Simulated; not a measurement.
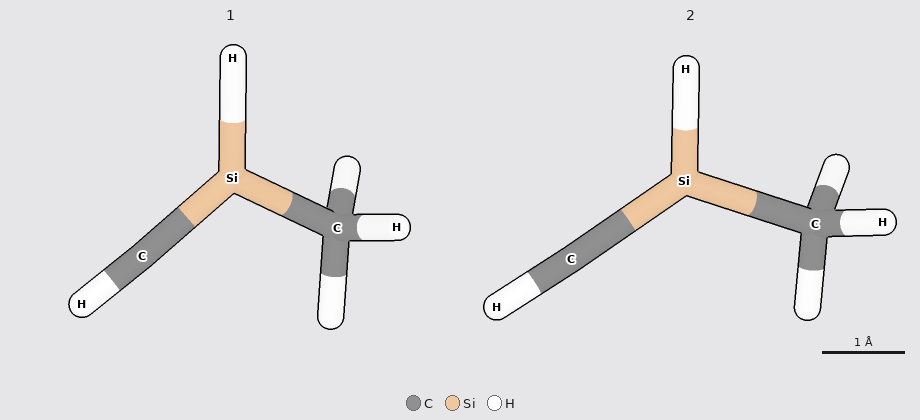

Two geometries of C2H5Si (multiplicity 2), drawn at one scale. One is the start of a relaxation, the other its converged end. A stick model, seen at a tilt.

Theory: UKS PBE-D4/def2-SVP. Set-up: force threshold 0.03 eV/Å; at most 250 steps.

> Which of the two is the end point?

Structure 2 is the relaxed one. The largest move after the best rigid fit is that of an H atom, 0.59 Å. Largest moves by element: H 0.59 Å, C 0.39 Å, Si 0.11 Å. Near-neighbour distances that change, for instance: C–Si 1.611 → 1.882 Å, C–Si 1.474 → 1.689 Å, C–H 0.938 → 1.091 Å, H–Si 1.601 → 1.501 Å. Bond angles that change, for instance: C–Si–C 110.5° → 124.9°, H–C–H 118.7° → 107.8°, Si–C–H 101.1° → 110.6°. Over 7 geometry steps the energy falls by 3.579 eV. Largest force component: 8.7 eV/Å at the start, 0.0075 eV/Å at the end. The run took 20 s on 2 threads of Arm Neoverse N1 (shared host).
